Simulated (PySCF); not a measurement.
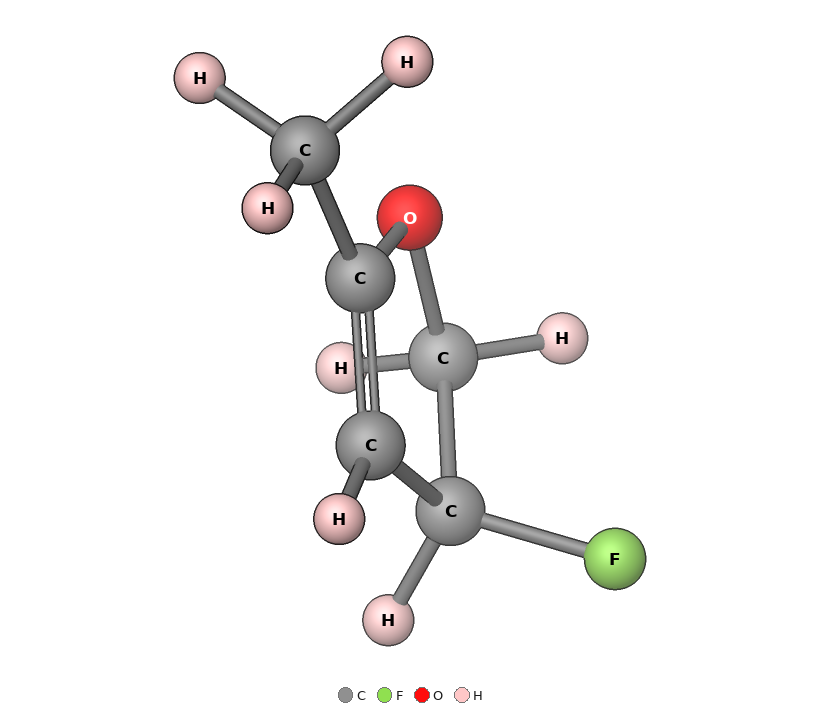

Distant atoms are faded towards the background colour. The computed structure is the end point of a PBE0-D3(BJ)/def2-SVP optimisation. No frequency run is at hand to confirm it as a minimum.

### Which symmetry elements does this geometry have?

It has no symmetry element but the identity, so the point group is C1. The group has 1 operation. The geometry is chiral, and symmetry allows a dipole moment.

Timing: the PBE0-D3(BJ)/def2-SVP geometry optimisation behind this (14 atoms in its input) took 61 s on one thread (processor not recorded).
